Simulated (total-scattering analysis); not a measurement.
# Cooling Fe: from the melt to an amorphous solid

The plot shows three simulated samples of Fe that differ in temperature. The method: classical molecular dynamics, EAM Fe potential (Mendelev et al., Philos. Mag. 83, 3977 (2003)). Each curve is an average over some 8 ps. The melt was made from a random start and cooled at 50 K/ps.

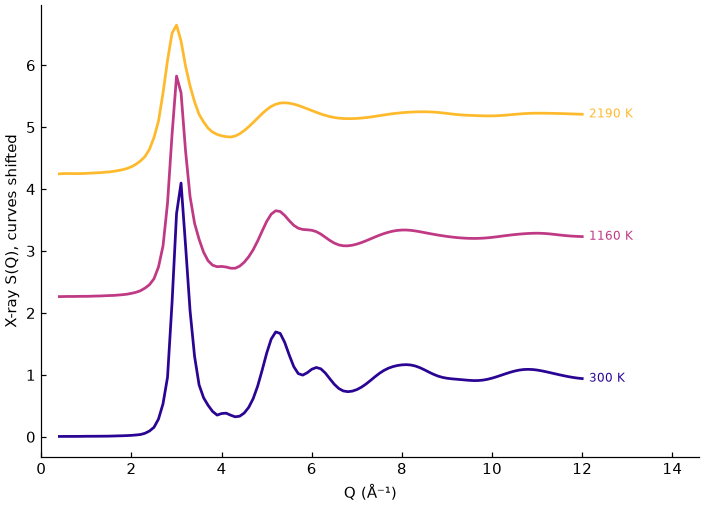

| temperature (K) | density (g/cm³) | highest peak of S(Q) (Å⁻¹) | S there |
| --- | --- | --- | --- |
| 300 | 7.72 | 3.08 | 4.14 |
| 1160 | 7.39 | 3.03 | 3.65 |
| 2190 | 6.84 | 2.98 | 2.45 |

On cooling from 2190 to 300 K the highest peak of S(Q) grows from 2.45 to 4.14: the colder the sample, the sharper its local order. The hottest sample is 11.3 % less dense than the coldest. At 300 K the atoms hardly diffuse any more, yet the curve still looks like a liquid's: broad waves and no sharp lines. That is what marks an amorphous solid. So fast a quench leaves no time for crystals; at ordinary rates they may well form.

Run time: 60 s on 1 thread of Arm Neoverse V1, shared host (LAMMPS, dynamics of 45989 steps in all, Fe, 800 atoms).
